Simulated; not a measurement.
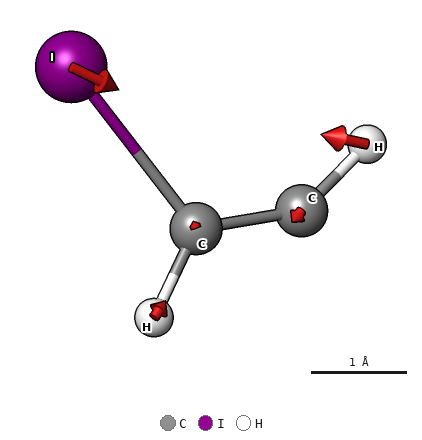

This is a relaxation of C₂H₂I (multiplicity 2). The starting structure is drawn; red arrows show the displacements, 10 times their true length. The two geometries are superimposed by the best rigid fit.

A ball-and-stick model, seen at a tilt.

The start comes from PBE-D4/def2-SVP.

Level of theory: UKS PBE0-D4/def2-TZVP. (force threshold 0.005 eV/Å; at most 150 steps)

**What did the optimiser do to the structure, and how much energy did it gain?**

The atom that moves furthest after the best rigid fit is the I atom (0.062 Å). Largest moves by element: I 0.062 Å, H 0.057 Å, C 0.019 Å. Some distances before and after: C–I 2.209 → 2.145 Å, C–H 1.100 → 1.082 Å, C–C 1.295 → 1.282 Å. Among the angles between lasting bonds that change: C–C–H 148.2° → 144.8°. The energy falls by 0.97 kcal/mol in 6 geometry steps. The largest force component goes from 0.63 to 0.0021 eV/Å.

Time and hardware: a run of the PBE0-D4/def2-TZVP relaxation behind this (5 atoms in its input) took 16 s of wall time on 2 threads (processor not recorded). The program was a development build.
